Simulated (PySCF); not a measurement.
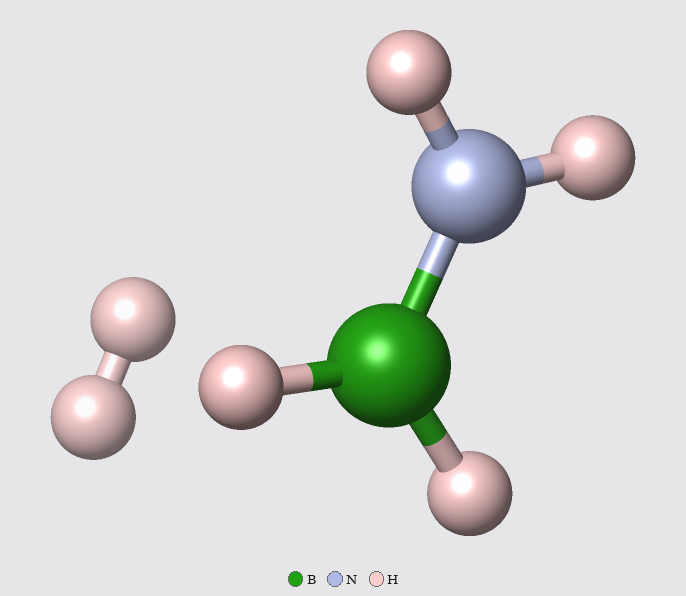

A ball-and-stick model of a molecule. Every bond is drawn as one stick, whatever its order.

Computed geometry: PBE0-D4/def2-TZVP optimisation. No frequency run is at hand to confirm it as a minimum.

Identify the structure.

It has 8 atoms: 1 boron, 6 hydrogen and 1 nitrogen (BH6N). Judged by distances it falls into 2 fragments: BH4N, H2. Coordination: 1 B trigonal planar; 1 N trigonal planar.

Timing: the PBE0-D4/def2-TZVP run behind this (8 atoms in its input) needed 54 s on 4 threads of Arm Neoverse V1. The host was shared, so the time is rough.
